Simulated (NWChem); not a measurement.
**Excited-state calculation, with input and output: C2H3P (part 1 of 2)**

- system: C2H3P (ethynylphosphane), SMILES C#CP
- method: CC2/4-31G, RHF (NWChem 7.3.0)

The geometry comes from this level: GFN2-xTB.

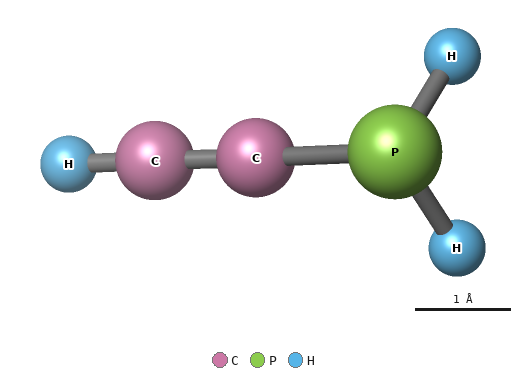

Figure 1. The structure as given in the input (ball-and-stick view, seen at a tilt).

Summary

```csv
quantity,value
outcome,converged
total energy,−417.851867 hartree
SCF energy,−417.592354 hartree
correlation energy,−0.259513 hartree
basis functions,37
HOMO of the SCF reference,−9.76 eV
LUMO of the SCF reference,4.44 eV
hardware,"1 thread of INTEL XEON PLATINUM @ 2.30GHz (Emerald Rapids), 24 GiB of memory available, shared host"
wall time,5.4 s
peak memory,0.23 GiB
```

The record of the run, not the program, notes: roots carry no spin label and some may be missed.

Input
```
echo
start c2h3p
title "C2H3P"
memory total 2200 mb

geometry units angstrom noautoz
C       -1.317670      -0.882830      -0.123830
C       -0.242190      -0.365280       0.019160
P        1.392860       0.234230       0.296320
H       -2.272100      -1.295750      -0.273880
H        1.462050       0.935690      -0.914690
H        0.977060       1.373930       0.996910
end

basis spherical bse
C library 4-31G
P library 4-31G
H library 4-31G
end

scf
singlet
rhf
maxiter 60
end

tce
scf
cc2
maxiter 100
nroots 1
end

task tce energy
```

Run as:
```bash
nwchem c2h3p.nw > c2h3p.out
```

What the program printed
```
============================== echo of input deck ==============================
echo
start c2h3p
title "C2H3P"
memory total 2200 mb

geometry units angstrom noautoz
C       -1.317670      -0.882830      -0.123830
C       -0.242190      -0.365280       0.019160
P        1.392860       0.234230       0.296320
H       -2.272100      -1.295750      -0.273880
H        1.462050       0.935690      -0.914690
H        0.977060       1.373930       0.996910
end

basis spherical bse
C library 4-31G
P library 4-31G
H library 4-31G
end

scf
singlet
rhf
maxiter 60
end

tce
scf
cc2
maxiter 100
nroots 1
end

task tce energy
================================================================================

             Northwest Computational Chemistry Package (NWChem) 7.3.0
             --------------------------------------------------------

           Job information
           ---------------

    nwchem branch   = 7.3.0
    use scalapack   = T
    input           = c2h3p.nw
    prefix          = c2h3p.
    data base       = ./c2h3p.db
    status          = startup
    nproc           =        1

           Memory information
           ------------------

    heap     =     72089596 doubles =      550.0 Mbytes
    stack    =     72089601 doubles =      550.0 Mbytes
    global   =    144179200 doubles =     1100.0 Mbytes (distinct from heap & stack)
    total    =    288358397 doubles =     2200.0 Mbytes
    verify   = yes
    hardfail = no

           Directory information
           ---------------------

  0 permanent = .
  0 scratch   = .

                                NWChem Input Module
                                -------------------

                                       C2H3P
                                       -----

 Scaling coordinates for geometry "geometry" by  1.889725989
 (inverse scale =  0.529177249)

 C1  symmetry detected

                             Geometry "geometry" -> ""
                             -------------------------

 Output coordinates in angstroms (scale by  1.889725989 to convert to a.u.)

  No.       Tag          Charge          X              Y              Z
 ---- ---------------- ---------- -------------- -------------- --------------
    1 C                    6.0000     0.00304808    -1.89447368    -0.04343477
    2 C                    6.0000    -0.00436569    -0.69354516     0.00830594
    3 P                   15.0000     0.00132443     1.06667165    -0.09763186
    4 H                    1.0000    -0.00249742    -2.94514922    -0.04126368
    5 H                    1.0000    -1.01483898     1.23957722     0.85152260
    6 H                    1.0000     1.00537565     1.23361038     0.86499200

      Atomic Mass
      -----------

      C                 12.000000
      P                 30.973760
      H                  1.007825

 Effective nuclear repulsion energy (a.u.)      81.7574870627

            Nuclear Dipole moment (a.u.)
            ----------------------------
        X                 Y               Z
 ---------------- ---------------- ----------------
     0.0000000000    -0.0000000000     0.0000000000

            XYZ format geometry
            -------------------
     6
 geometry
 C                     0.00304808    -1.89447368    -0.04343477
 C                    -0.00436569    -0.69354516     0.00830594
 P                     0.00132443     1.06667165    -0.09763186
 H                    -0.00249742    -2.94514922    -0.04126368
 H                    -1.01483898     1.23957722     0.85152260
 H                     1.00537565     1.23361038     0.86499200

 ==============================================================================
                                internuclear distances
 ------------------------------------------------------------------------------
       center one      |      center two      | atomic units |  angstroms
 ------------------------------------------------------------------------------
    2 C                |   1 C                |     2.27157  |     1.20207
    3 P                |   2 C                |     3.33236  |     1.76341
    4 H                |   1 C                |     1.98552  |     1.05069
    5 H                |   3 P                |     2.64790  |     1.40121
    6 H                |   3 P                |     2.64739  |     1.40094
 ------------------------------------------------------------------------------
                         number of included internuclear distances:          5
 ==============================================================================

 ==============================================================================
                                 internuclear angles
 ------------------------------------------------------------------------------
        center 1       |       center 2       |       center 3       |  degrees
 ------------------------------------------------------------------------------
    2 C                |   1 C                |   4 H                |   177.33
    1 C                |   2 C                |   3 P                |   174.06
    2 C                |   3 P                |   5 H                |    94.60
    2 C                |   3 P                |   6 H                |    94.59
    5 H                |   3 P                |   6 H                |    92.27
 ------------------------------------------------------------------------------
                            number of included internuclear angles:          5
 ==============================================================================

                      Basis "ao basis" -> "" (spherical)
                      -----
  [basis functions not shown]

 Summary of "ao basis" -> "" (spherical)
 ------------------------------------------------------------------------------
       Tag                 Description            Shells   Functions and Types
 ---------------- ------------------------------  ------  ---------------------
 C                           4-31G                   5        9   3s2p
 P                           4-31G                   7       13   4s3p
 H                           4-31G                   2        2   2s

                                 NWChem SCF Module
                                 -----------------

                                       C2H3P

  ao basis        = "ao basis"
  functions       =    37
  atoms           =     6
  closed shells   =    15
  open shells     =     0
  charge          =   0.00
  wavefunction    = RHF
  input vectors   = atomic
  output vectors  = ./c2h3p.movecs
  use symmetry    = F
  symmetry adapt  = F

 Summary of "ao basis" -> "ao basis" (spherical)
 ------------------------------------------------------------------------------
       Tag                 Description            Shells   Functions and Types
 ---------------- ------------------------------  ------  ---------------------
 C                           4-31G                   5        9   3s2p
 P                           4-31G                   7       13   4s3p
 H                           4-31G                   2        2   2s

 Forming initial guess at       0.0s

      Superposition of Atomic Density Guess
      -------------------------------------

 Sum of atomic energies:        -416.98870015

      Non-variational initial energy
      ------------------------------

 Total energy =    -418.294260
 1-e energy   =    -735.685632
 2-e energy   =     235.633885
 HOMO         =      -0.262843
 LUMO         =       0.070554

 Starting SCF solution at       0.1s

 ----------------------------------------------
         Quadratically convergent ROHF

 Convergence threshold     :          1.000E-04
 Maximum no. of iterations :           60
 Final Fock-matrix accuracy:          1.000E-07
 ----------------------------------------------

              iter       energy          gnorm     gmax       time
             ----- ------------------- --------- --------- --------
                 1     -417.5563165289  5.75D-01  2.20D-01      0.1
                 2     -417.5879901200  2.29D-01  6.53D-02      0.2
                 3     -417.5923067023  2.01D-02  8.08D-03      0.4
                 4     -417.5923537721  2.94D-04  9.41D-05      0.6
                 5     -417.5923538022  8.26D-06  2.02D-06      0.9

       Final RHF  results
       ------------------

         Total SCF energy =   -417.592353802200
      One-electron energy =   -736.630839912430
      Two-electron energy =    237.280999047506
 Nuclear repulsion energy =     81.757487062724

        Time for solution =      0.8s

             Final eigenvalues
             -----------------

              1
    1  -79.8406
    2  -11.2207
    3  -11.2171
    4   -7.5147
    5   -5.4115
    6   -5.4111
    7   -5.4086
    8   -1.0405
    9   -0.9051
   10   -0.7242
   11   -0.5875
   12   -0.5442
   13   -0.4528
   14   -0.3970
   15   -0.3588
   16    0.1630
   17    0.1768
   18    0.2483
   19    0.2495
   20    0.2598
   21    0.2946
   22    0.6219
   23    0.7680
   24    0.8344
   25    0.8529

                       ROHF Final Molecular Orbital Analysis
                       -------------------------------------

 Vector    6  Occ=2.000000D+00  E=-5.411124D+00
              MO Center=  1.3D-03,  1.1D+00, -9.8D-02, r^2= 8.2D-02
   Bfn.  Coefficient  Atom+Function         Bfn.  Coefficient  Atom+Function
  ----- ------------  ---------------      ----- ------------  ---------------
    21      0.969427  3 P  px

 Vector    7  Occ=2.000000D+00  E=-5.408579D+00
              MO Center=  1.4D-03,  1.1D+00, -1.0D-01, r^2= 8.2D-02
   Bfn.  Coefficient  Atom+Function         Bfn.  Coefficient  Atom+Function
  ----- ------------  ---------------      ----- ------------  ---------------
    23      0.863207  3 P  pz                22     -0.442438  3 P  py

 Vector    8  Occ=2.000000D+00  E=-1.040458D+00
              MO Center= -6.0D-04, -1.1D+00, -4.6D-03, r^2= 1.2D+00
   Bfn.  Coefficient  Atom+Function         Bfn.  Coefficient  Atom+Function
  ----- ------------  ---------------      ----- ------------  ---------------
     6      0.358422  1 C  s                 11      0.289346  2 C  s
     2      0.258822  1 C  s                 10     -0.168701  2 C  s
    15      0.163487  2 C  s                 28      0.157527  3 P  s
     4      0.155422  1 C  py                 1     -0.154446  1 C  s

 Vector    9  Occ=2.000000D+00  E=-9.050700D-01
              MO Center= -1.6D-03,  3.5D-01,  1.9D-01, r^2= 2.3D+00
   Bfn.  Coefficient  Atom+Function         Bfn.  Coefficient  Atom+Function
  ----- ------------  ---------------      ----- ------------  ---------------
    28      0.643561  3 P  s                 20     -0.307296  3 P  s
    13      0.231862  2 C  py                 2     -0.159598  1 C  s

 Vector   10  Occ=2.000000D+00  E=-7.242017D-01
              MO Center=  5.3D-04, -2.1D+00, -8.5D-03, r^2= 1.9D+00
   Bfn.  Coefficient  Atom+Function         Bfn.  Coefficient  Atom+Function
  ----- ------------  ---------------      ----- ------------  ---------------
     4      0.374939  1 C  py                 8      0.365819  1 C  py
    32     -0.292168  4 H  s                 28     -0.281302  3 P  s
    17      0.279878  2 C  py

 Vector   11  Occ=2.000000D+00  E=-5.875335D-01
              MO Center= -6.9D-04,  3.0D-01,  1.6D-01, r^2= 2.3D+00
   Bfn.  Coefficient  Atom+Function         Bfn.  Coefficient  Atom+Function
  ----- ------------  ---------------      ----- ------------  ---------------
    17      0.725822  2 C  py                 6      0.528566  1 C  s
    28     -0.398529  3 P  s                 13      0.332797  2 C  py
     8      0.303787  1 C  py                26     -0.187276  3 P  py
     4     -0.183379  1 C  py                31     -0.180189  3 P  pz
    33      0.168082  4 H  s                 15     -0.152932  2 C  s

 Vector   12  Occ=2.000000D+00  E=-5.442261D-01
              MO Center= -4.9D-03,  9.4D-01,  3.9D-01, r^2= 2.2D+00
   Bfn.  Coefficient  Atom+Function         Bfn.  Coefficient  Atom+Function
  ----- ------------  ---------------      ----- ------------  ---------------
    29      0.326320  3 P  px                35     -0.244065  5 H  s
    37      0.243070  6 H  s                 34     -0.234596  5 H  s
    25      0.232659  3 P  px                36      0.233543  6 H  s
    21     -0.178883  3 P  px

 Vector   13  Occ=2.000000D+00  E=-4.527560D-01
              MO Center=  6.1D-04, -6.3D-02, -1.5D-01, r^2= 2.7D+00
   Bfn.  Coefficient  Atom+Function         Bfn.  Coefficient  Atom+Function
  ----- ------------  ---------------      ----- ------------  ---------------
    28      0.381774  3 P  s                 31     -0.326535  3 P  pz
    14     -0.286207  2 C  pz                 5     -0.240575  1 C  pz
    18     -0.233215  2 C  pz                 9     -0.171123  1 C  pz
    30      0.165768  3 P  py                27     -0.156711  3 P  pz
```
